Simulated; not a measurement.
# Run report: CaTiN₂, single-point calculation (part 1 of 2)

- system: CaTiN₂ (P3m1, 4 atoms in the cell)
- method: DFT, HSE06, plane waves, PAW, no spin polarisation (unnamed code)

The structure was built on a prototype by a generator; it need not be a known phase. The geometry comes from this level: r2SCAN. Figures and captions count atoms from 1; the log counts them from 0 in places.

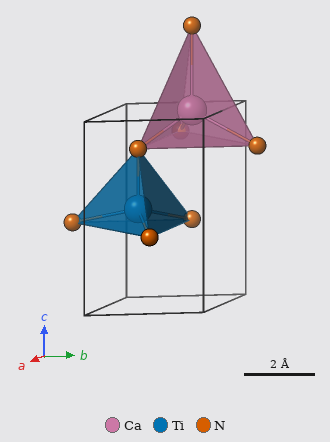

**Figure 1.** The structure (polyhedral view of the cell of the calculation, seen slightly off an axis; polyhedra are completed across the faces of the cell). An atom can appear more than once, as a periodic image.

## The input
```yaml
crystal:
  lattice:
    - [3.4933365151, 0.0, 0.0]
    - [-1.7466682575, 3.025318166, 0.0]
    - [0.0, 0.0, 5.6618755526]
  atoms:
    - { symbol: Ca, position: [0.3333333333, 0.6666666667, -0.0127252543] }
    - { symbol: Ti, position: [0.6666666667, 0.3333333333, 0.5139101155] }
    - { symbol: "N", position: [0.3333333333, 0.6666666667, 0.424612525] }
    - { symbol: "N", position: [0.6666666667, 0.3333333333, 0.8242026137] }
kpoints:
  mp_grid: { grid: [6, 6, 4] }
  band_path:
    path:
      - [0.0, 0.0, 0.0]
      - [0.5, 0.0, 0.0]
      - [0.3333333333, 0.3333333333, 0.0]
      - [0.0, 0.0, 0.5]
      - [0.5, 0.0, 0.5]
      - [0.3333333333, 0.3333333333, 0.5]
    npoints: 1
hamiltonian:
  xc: hse06
scf:
  occupations: { method: fixed }
  n_extra_bands: 5
output:
  forces: true
  stress: true
  eigenvalues: true
  write_density: true
  write_potential: true
  elf: true
  volumetric_format: npy
```

Run on 4 threads of Arm Neoverse V2, 24 GiB of memory available, shared host.

Command:
```bash
dft run input.yaml --threads 4 --pin off --max-ram 3686MiB --backend cpu --events-out ev --progress --plain --runs-dir out
```

## What the program printed
```
Warning: output.stress: scf.convergence.dr2_threshold = 1e-7 eV (the SCF's general default) is looser than the 4e-10 eV advised for a printed stress (1e-10 eV for each atom of the cell: 4). What an SCF threshold leaves in a stress goes as its square root, and in the free energy as the threshold itself, and one threshold admits the most on a small cell: of the crystals measured, under no hybrid functional and no lock of the moments, on runs that ended without the residual-converged pass, on stresses that held no estimate of that error, the worst erred by over 100 MPa in a component at 1e-7 eV an atom and by under 5 at 1e-10. Set scf.convergence.dr2_threshold to 4e-10 eV or tighter. The threshold is an SCF's pass mark: one that does not reach it within its budget of iterations ends unconverged, or closes short of it on a stop that the run arms, and scf.convergence.dr2_threshold's page says what that costs each kind of run
Warning: output.stress: scf.exx.energy_threshold = 1e-6 eV is looser than the 4e-8 eV advised for a stress under a hybrid functional (1e-8 eV for each atom of the cell: 4). Every SCF of the exchange loop can meet its threshold on dr2 while the loop round them stops early: no threshold on dr2 bounds what that leaves in the stress. Set scf.exx.energy_threshold to 4e-8 eV or tighter. The threshold is the loop's pass mark: a loop that does not reach it within its budget of cycles ends unconverged, and scf.exx.energy_threshold's page has the law
scf.n_extra_bands = 5 over 16 filled bands (N_el = 32.0): the run solves 21 bands
Engine: dft, aarch64-unknown-linux-gnu
Pseudopotentials: kind: paw
Pseudopotential: Ca, paw, valence charge 10, recommended cutoff 420 eV (normal), Ca.paw
Pseudopotential: Ti, paw, valence charge 12, recommended cutoff 420 eV (normal), Ti.paw
Pseudopotential: N, paw, valence charge 5, recommended cutoff 420 eV (normal), N.paw
Functional definition: HSE06
  parameter a = 0.25
  parameter omega = 0.11/bohr
  exchange = pbe_x - a*pbe_x_sr(omega) + a*exact_x_sr(omega)
  correlation = pbe_c
davidson cushion auto → on  (no smearing: the cushion is to keep the highest requested band from converging to the state above it; pin scf.eigensolver.cushion to override)
Crystal: 4 atoms, lattice volume = 59.837 Å³
Basis set: ecut = 420 eV, 1141 PW (Γ), exchange–correlation on 48×48×80 points (8 copies of the dense FFT grid, shifted against one another)
Bands: 21, of which v1, the nominal top of the filled ones, is band 16 counted from 1 (15 counted from 0)
Symmetry: 6 space group operations
Space group: P3m1 (ITA 156), of the structure as read, at distance tolerance 3.9e-5 Å
k-points: 24 of 144 (time reversal used)
Non-local potential: Ca, projectors of the file, l = 0: 3, l = 1: 2, l = 2: 2
Non-local potential: Ti, projectors of the file, l = 0: 3, l = 1: 2, l = 2: 3, l = 3: 1
Non-local potential: N, projectors of the file, l = 0: 2, l = 1: 2, l = 2: 1
PAW form: soft (Blöchl's): semilocal exchange-correlation on the pseudo side does not see the compensation charge
PAW frozen core: Ca, regenerated for the run's functional, and the local potential with it (the file was generated under x = pbe(κ = 0.804, μ = 0.2195149727645171), c = pbe(β = 0.06672455060314922))
PAW frozen core: Ti, regenerated for the run's functional, and the local potential with it (the file was generated under x = pbe(κ = 0.804, μ = 0.2195149727645171), c = pbe(β = 0.06672455060314922))
PAW frozen core: N, regenerated for the run's functional, and the local potential with it (the file was generated under x = pbe(κ = 0.804, μ = 0.2195149727645171), c = pbe(β = 0.06672455060314922))
PAW one-centre angular grid: Ca, 110 points (default); XC on 64 Gauss nodes
PAW one-centre angular grid: Ti, 590 points (default); XC on 64 Gauss nodes
PAW one-centre angular grid: N, 110 points (default); XC on 64 Gauss nodes
Initial density: superposition of atomic densities (neutral atoms: chi_scale 0, normalization atom), corrected by the library's trained network
Initial wavefunctions: pseudopotential atomic-orbital guess
Functional: x = pbe(κ = 0.804, μ = 0.2195149727645171), c = pbe(β = 0.06672455060314922), warm-up for x = pbe(κ = 0.804, μ = 0.2195149727645171) + 0.25 (exact − pbe) at short range (hse, ω = 0.20786987370883472 Å⁻¹), c = pbe(β = 0.06672455060314922); HSE06 as pw.x's `hse` composes it (authors' and Libxc's form: `xc: wpbeh`)
SCF iter   1: F=—  HF=-5089.321117 eV  |F-HF|=—  |Δ(HF+E_count)|=         —  Δρ=5.22e-3  dr2=4.33e-2  ethr=1.77e-3  ⟨swp⟩=7.9  Hψ=2497  notcnv=0
preconditioner: auto → none  [insulator: Δε(μ)=1.754 eV  Ē_g=12.205 eV  n_scr=22 (ndim 8)  ℏωp=22.5 eV  f_vac=0.027]
SCF iter   2: F=—  HF=-5089.328928 eV  |F-HF|=—  |Δ(HF+E_count)|=   7.81e-3  Δρ=9.69e-3  dr2=9.47e-2  ethr=1.35e-4  ⟨swp⟩=4.4  Hψ=1585  notcnv=0
SCF iter   3: F=—  HF=-5089.315732 eV  |F-HF|=—  |Δ(HF+E_count)|=   1.32e-2  Δρ=3.67e-3  dr2=1.24e-2  ethr=1.35e-4  ⟨swp⟩=4.1  Hψ=1403  notcnv=0
iter 4 solved again at ethr=1.98e-6 eV; its pass at ethr=3.87e-5 eV (dr2=6.34e-4 eV) is discarded
SCF iter   4: F=—  HF=-5089.314182 eV  |F-HF|=—  |Δ(HF+E_count)|=   1.55e-3  Δρ=9.59e-4  dr2=6.72e-4  ethr=1.98e-6  ⟨swp⟩=3.9  Hψ=2515  notcnv=0
SCF iter   5: F=-5089.314197 eV  HF=-5089.314231 eV  |F-HF|=3.36e-5  |Δ(HF+E_count)|=   4.92e-5  Δρ=5.13e-4  dr2=1.58e-4  ethr=1.98e-6  ⟨swp⟩=3.0  Hψ=1305  notcnv=0
SCF 1 stopped early in 5 iterations: F = -5089.314197 eV  dr2 = 1.58e-4
  greatest PAW one-centre occupation: 0.999 electrons in one spin orbital (limit 2), on the Ti atom at site 1 (counted from 0), in its partial waves of l = 0
Initial density: handed on by an earlier stage of this run
Initial wavefunctions: those handed on with the density
Functional: x = pbe(κ = 0.804, μ = 0.2195149727645171) + 0.25 (exact − pbe) at short range (hse, ω = 0.20786987370883472 Å⁻¹), c = pbe(β = 0.06672455060314922); HSE06 as pw.x's `hse` composes it (authors' and Libxc's form: `xc: wpbeh`)
Exchange kernel: α = 0.2500, screened, ω = 0.2079 Å⁻¹, Wigner–Seitz truncation, v(0) = 1045.9140 eV·Å³, q-mesh 6×6×4, nearest image of the exchange supercell L = 20.96 Å, pair-density grid 20×20×27, without the augmentation charges, whose exchange is taken in its separable form by FFT convolution over the k-point mesh (sized by the pseudopotential files, 24×24×40 at the most), smooth part of the exact exchange by density-matrix convolution
Frozen-core exchange: fock
SCF iter   1: F=—  HF=-5089.430604 eV  |F-HF|=—  |Δ(HF+E_count)|=         —  Δρ=2.36e-2  dr2=5.57e-1  ethr=4.92e-6  ⟨swp⟩=8.2  Hψ=3010  notcnv=0
preconditioner: auto → none  [insulator: Δε(μ)=3.254 eV  Ē_g=14.548 eV  n_scr=22 (ndim 8)  ℏωp=22.5 eV  f_vac=0.022]
SCF iter   2: F=—  HF=-5089.512237 eV  |F-HF|=—  |Δ(HF+E_count)|=   8.16e-2  Δρ=3.56e-2  dr2=1.24e0  ethr=4.92e-6  ⟨swp⟩=7.8  Hψ=2701  notcnv=0  recentre
SCF iter   3: F=—  HF=-5089.318933 eV  |F-HF|=—  |Δ(HF+E_count)|=   1.93e-1  Δρ=6.01e-3  dr2=3.24e-2  ethr=4.92e-6  ⟨swp⟩=6.3  Hψ=2367  notcnv=0
SCF iter   4: F=—  HF=-5089.337215 eV  |F-HF|=—  |Δ(HF+E_count)|=   1.83e-2  Δρ=3.68e-3  dr2=1.24e-2  ethr=4.92e-6  ⟨swp⟩=4.6  Hψ=1896  notcnv=0
SCF iter   5: F=—  HF=-5089.334547 eV  |F-HF|=—  |Δ(HF+E_count)|=   2.67e-3  Δρ=1.16e-3  dr2=7.98e-4  ethr=4.92e-6  ⟨swp⟩=4.1  Hψ=1716  notcnv=0
SCF iter   6: F=—  HF=-5089.335622 eV  |F-HF|=—  |Δ(HF+E_count)|=   1.07e-3  Δρ=9.80e-4  dr2=9.46e-4  ethr=1.79e-6  ⟨swp⟩=4.1  Hψ=1396  notcnv=0  defer=1
SCF iter   7: F=—  HF=-5089.335443 eV  |F-HF|=—  |Δ(HF+E_count)|=   1.78e-4  Δρ=1.33e-4  dr2=1.60e-5  ethr=1.79e-6  ⟨swp⟩=3.1  Hψ=1272  notcnv=0
SCF iter   8: F=-5089.335441 eV  HF=-5089.335442 eV  |F-HF|=4.09e-7  |Δ(HF+E_count)|=   1.84e-6  Δρ=4.42e-5  dr2=3.38e-6  ethr=4.11e-8  ⟨swp⟩=4.6  Hψ=1539  notcnv=0
SCF 2 stopped early in 8 iterations: F = -5089.335441 eV  dr2 = 3.38e-6
  Residual-converged pass: ⟨swp⟩=4.0  Hψ=1442  notcnv=0  max |occ|·‖R‖ = 6.6e-6 eV (tolerance 6.7e-6 eV)  dr2=3.39e-6  dr2_onsite=1.28e-7  max |Δocc| = 0.0e0
hybrid outer 1: dexx = +2.724e-2 eV, tail = 6.89e-5 eV
Exchange kernel: α = 0.2500, screened, ω = 0.2079 Å⁻¹, Wigner–Seitz truncation, v(0) = 1045.9140 eV·Å³, q-mesh 6×6×4, nearest image of the exchange supercell L = 20.96 Å, pair-density grid 20×20×27, without the augmentation charges, whose exchange is taken in its separable form by FFT convolution over the k-point mesh (sized by the pseudopotential files, 24×24×40 at the most), smooth part of the exact exchange by density-matrix convolution
Frozen-core exchange: fock
SCF iter   1: F=—  HF=-5089.334941 eV  |F-HF|=—  |Δ(HF+E_count)|=         —  Δρ=1.51e-4  dr2=1.44e-5  ethr=1.08e-6  ⟨swp⟩=3.9  Hψ=1328  notcnv=0
preconditioner: auto → none  [insulator: Δε(μ)=2.762 eV  Ē_g=14.209 eV  n_scr=22 (ndim 8)  ℏωp=22.5 eV  f_vac=0.028]
SCF iter   2: F=—  HF=-5089.334938 eV  |F-HF|=—  |Δ(HF+E_count)|=   2.53e-6  Δρ=3.67e-5  dr2=9.26e-7  ethr=4.09e-8  ⟨swp⟩=4.2  Hψ=1461  notcnv=0
SCF iter   3: F=—  HF=-5089.334940 eV  |F-HF|=—  |Δ(HF+E_count)|=   1.58e-6  Δρ=1.89e-5  dr2=1.69e-7  ethr=1.98e-9  ⟨swp⟩=5.5  Hψ=1679  notcnv=0  defer=14
SCF iter   4: F=—  HF=-5089.334940 eV  |F-HF|=—  |Δ(HF+E_count)|=   4.06e-8  Δρ=3.85e-6  dr2=2.31e-8  ethr=4.14e-10  ⟨swp⟩=3.7  Hψ=1447  notcnv=0  defer=2
SCF iter   5: F=—  HF=-5089.334940 eV  |F-HF|=—  |Δ(HF+E_count)|=   7.18e-8  Δρ=6.51e-6  dr2=2.84e-8  ethr=3.98e-11  ⟨swp⟩=6.2  Hψ=1756  notcnv=0  defer=10
SCF iter   6: F=—  HF=-5089.334940 eV  |F-HF|=—  |Δ(HF+E_count)|=   5.11e-9  Δρ=2.03e-6  dr2=4.23e-9  ethr=3.98e-11  ⟨swp⟩=3.0  Hψ=1176  notcnv=0
SCF iter   7: F=-5089.334940 eV  HF=-5089.334940 eV  |F-HF|=5.46e-11  |Δ(HF+E_count)|=  6.47e-10  Δρ=3.15e-7  dr2=7.96e-10  ethr=1.10e-11  ⟨swp⟩=3.8  Hψ=1309  notcnv=0  defer=1
SCF 3 converged in 7 iterations: F = -5089.334940 eV  dr2 = 7.96e-10
  Residual-converged pass: ⟨swp⟩=3.0  Hψ=1235  notcnv=0  max |occ|·‖R‖ = 6.2e-7 eV (tolerance 6.3e-7 eV)  dr2=8.02e-10  dr2_onsite=5.30e-12  max |Δocc| = 0.0e0
hybrid outer 2: dexx = +2.089e-6 eV, tail = 2.68e-8 eV, Δε = 2.82e-3 eV (about 6.11e-5 eV left of the loop's levels), ΔF = 2.69e-2 eV/Å (tail 2.73e-3)
Exchange kernel: α = 0.2500, screened, ω = 0.2079 Å⁻¹, Wigner–Seitz truncation, v(0) = 1045.9140 eV·Å³, q-mesh 6×6×4, nearest image of the exchange supercell L = 20.96 Å, pair-density grid 20×20×27, without the augmentation charges, whose exchange is taken in its separable form by FFT convolution over the k-point mesh (sized by the pseudopotential files, 24×24×40 at the most), smooth part of the exact exchange by density-matrix convolution
Frozen-core exchange: fock
SCF iter   1: F=—  HF=-5089.334940 eV  |F-HF|=—  |Δ(HF+E_count)|=         —  Δρ=2.76e-6  dr2=3.56e-9  ethr=4.18e-10  ⟨swp⟩=6.5  Hψ=1433  notcnv=0
preconditioner: auto → none  [insulator: Δε(μ)=2.760 eV  Ē_g=14.207 eV  n_scr=22 (ndim 8)  ℏωp=22.5 eV  f_vac=0.028]
SCF iter   2: F=-5089.334940 eV  HF=-5089.334940 eV  |F-HF|=6.09e-11  |Δ(HF+E_count)|=  4.51e-10  Δρ=7.49e-7  dr2=4.60e-10  ethr=9.85e-12  ⟨swp⟩=3.8  Hψ=1439  notcnv=0
SCF 4 converged in 2 iterations: F = -5089.334940 eV  dr2 = 4.60e-10
  Residual-converged pass: ⟨swp⟩=3.0  Hψ=1324  notcnv=0  max |occ|·‖R‖ = 4.2e-7 eV (tolerance 5.2e-7 eV)  dr2=4.57e-10  dr2_onsite=2.62e-11  max |Δocc| = 0.0e0
```

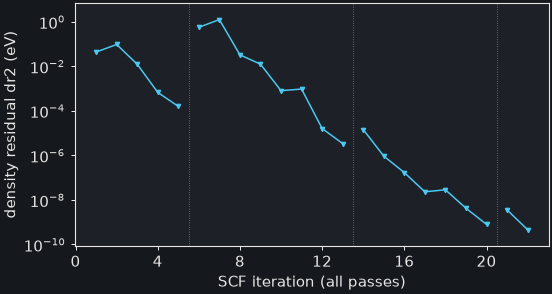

**Figure 2.** Convergence of the self-consistent field: density residual dr2 against the SCF iteration. The run starts with a semilocal functional; after that each stretch between dotted lines is one SCF of the hybrid functional between two exact rebuilds of the exchange operator by the outer loop. Early passes are stopped at a loose threshold. The passes take 5, 8, 7 and 2 iterations.

```
hybrid outer 3: dexx = +2.098e-9 eV, tail = 9.84e-10 eV, Δε = 6.77e-5 eV (about 1.36e-5 eV left of the loop's levels), ΔF = 2.43e-4 eV/Å (tail 5.23e-4)
the search or the solves at the SCF's close seem to have found levels that the self-consistency loop had missed (the run counts 1). By its estimate they hold under 1e-12 electrons; where the run keeps them, the occupations were computed again with them
NSCF: frozen V_eff on 6 k-points
hybrid SCF converged: 3 outer / 17 inner (+5 warm-up), last move |dexx| = 2.10e-9 eV, tail = 9.84e-10 eV
Stability not checked: this state was not tested for a lower state beside it, because the functional holds exact exchange (a hybrid, or Hartree-Fock), whose exchange loop this test does not read (fock_operator; see scf.lower_state_search)
Free energy (F): -5089.334940 eV
Frozen-core exchange: fock
Harris-Foulkes:  -5089.334940 eV  (|F-HF|=6.09e-11)
Internal energy: -5089.334940 eV  (E = F + TS)
E sigma→0 (E₀):  -5089.334940 eV
Fermi energy:    7.443634 eV
--- Per-component energies (eV) ---
  E_band       = -379.615835
  E_kinetic    = 814.615838
  E_local      = -2202.834673  (includes V_loc(G=0)·N_el)
  E_nonlocal   = 156.104137
  E_hartree    = 816.959255
  E_xc         = -287.133358
  E_vxc        = -357.638521  (∫ρ·V_xc dr)
  E_exx        = -95.211332  (= α·E_x^exact, valence–valence)
  E_paw        = -2133.339076  (= ΣΔE_a)
  E_vpaw       = -233.359025  (= ΣTr[D̂ρ^β])
  E_aug_tail   = 0.000293  (compensation charges beyond the density's cutoff)
  E_ewald      = -2158.127565
  E_core_change = -0.368457  (= ΣΔE_core)
  E_smearing   = -0.000000  (= −TS)
  E_closure    = -0.000000  (closes the sum)
  Σ components = -5089.334940   (vs F -5089.334940, Δ=-9.09e-13)
--- Forces (eV/Å), atoms counted from 1 ---
  atom   1  Ca     0.00000000    -0.00000000    -0.08776690
  atom   2  Ti    -0.00000000     0.00000000     0.52526918
  atom   3  N      0.00000000    -0.00000000    -0.00632753
  atom   4  N      0.00000000     0.00000000    -0.43111431
  max |Σ_I F_I| component: 6.04e-5 eV/Å
```

The HSE06 single point behind this (4 atoms in its input) needed 36 s of wall time on 4 threads of Arm Neoverse V2. The machine was shared with other jobs. The unnamed code was a development build.
